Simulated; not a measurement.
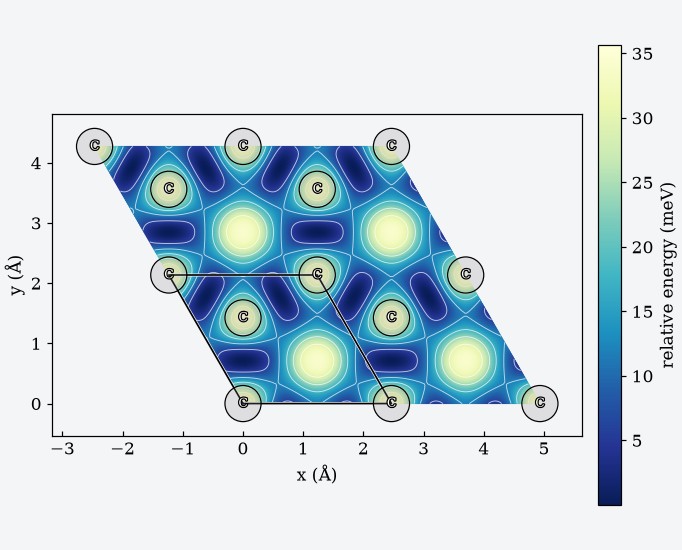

B on a two-dimensional sheet of C of the honeycomb type (8 atoms of substrate and one adsorbate in a 2 × 2 cell). B is moved over the surface cell; relaxed at each place: the height of the adsorbate's atoms; substrate rigid; the origin of the map has the adsorbate above C1. Places are given modulo a cell vector. The map is drawn in real space over the plane of the surface. The grid has 6 × 6 points; 7 points were computed and 29 follow by symmetry. Places are given in fractions of the 1 × 1 surface cell. Energies are in meV, from the lowest grid point. These are results of DFT PBE+D3(BJ), scalar-relativistic, plane waves, PAW, not measurements. Settings: cutoff 420 eV, k-mesh 6×6×1, gaussian smearing 0.1 eV, spin-polarised.

Drawn: a smooth colour map with a few white contour lines, labelled circles for the atoms of the top layer, the outline of one cell of the 2 × 2 shown. Between grid points the surface is interpolated.

The lowest grid point is at a bridge site between two C atoms, (1/6, 2/6) of the cell vectors; the map holds 3 wells of about this depth. No other kind of well shows on this grid. The highest grid point, the top site over a surface C atom, (0/6, 0/6) of the cell vectors, lies 35.6 meV above the lowest. On the interpolated surface the easiest way out of the lowest well to a well of about the same depth near a bridge site between two C atoms, (1/6, 5/6) of the cell vectors passes a barrier of about 12 meV. At the lowest point the adsorbate has 2 C at 1.93 Å as nearest neighbours, at the highest 1 C at 1.81 Å. Its relaxed height above the top atom is 1.79 Å at the lowest and 1.81 Å at the highest point.

B is replaced by Cl; all else is set up alike.

How does the landscape change?

The minimum (interpolated where it lies between grid points) moves from a bridge site between two C atoms, (1/6, 2/6) of the cell vectors to the top site over a surface C atom, (0/6, 0/6) of the cell vectors. The highest place moves from the top site over a surface C atom, (0/6, 0/6) of the cell vectors to (3/6, 1/6) of the cell vectors [nearest 2 C at 3.16 Å]. The span from the lowest to the highest grid point grows from 35.6 to 39.9 meV. The easiest pass out of the lowest well goes from about 12 to about 19 meV on the interpolated surfaces. In the new map: at the lowest point the adsorbate has 1 C at 2.69 Å as nearest neighbours, at the highest 2 C at 3.16 Å. Its relaxed height above the top atom is 2.69 Å at the lowest and 2.97 Å at the highest point.

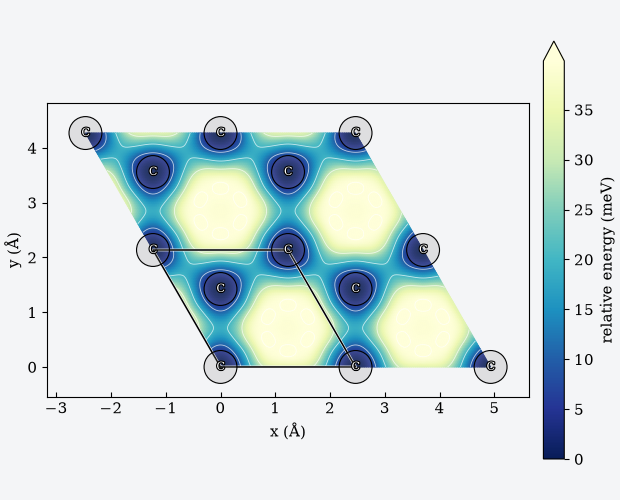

The map after the change, on a colour scale of its own. Drawn: a smooth colour map with a few white contour lines, labelled circles for the atoms of the top layer, the outline of one cell of the 2 × 2 shown, one colour for all values above the top of the scale. Between grid points the surface is interpolated.

PAW datasets: the set soft_1.

Timing: of two timed runs behind this (inputs of 9 atoms), the shorter took 16 min of wall time and the longer 18 min, on one thread of Arm Neoverse V1 or Intel Xeon Platinum 8259CL (Skylake/Cascade Lake). Launch command: `dft run input.yaml --threads 1 --pin off --max-ram 3072MiB --backend cpu --events-out ev --progress --plain --runs-dir out`. The hosts were shared, so the times are rough. The program was a development build.
